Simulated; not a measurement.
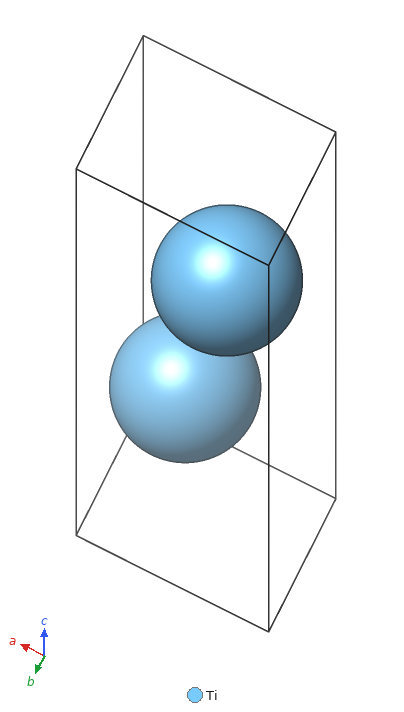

The figure gives a spheres-only picture of the atoms, viewed from a general direction. Thin lines show the conventional unit cell, with boundary atoms drawn in all their periodic places. Cell: a = 2.937 Å, b = 2.937 Å, c = 4.643 Å, α = 90.00°, β = 90.00°, γ = 120.00°.

In words:

The element is titanium. It takes space group P6_3/mmc (No. 194) on a primitive hexagonal lattice. Prototype: hexagonal close-packed (Mg type). The cell holds two atoms. About every Ti there are twelve Ti in an anticuboctahedral arrangement at about 2.9 Å.

Origin of the cell: the standard structure of this element. It was relaxed at fixed volume with the program, DFT PBE, spin-orbit coupling, plane waves, PAW.

A run of the PBE fixed-volume relaxation with spin-orbit coupling behind this (2 atoms in its input) took 72 s on 4 threads (processor not recorded). The program was a development build.
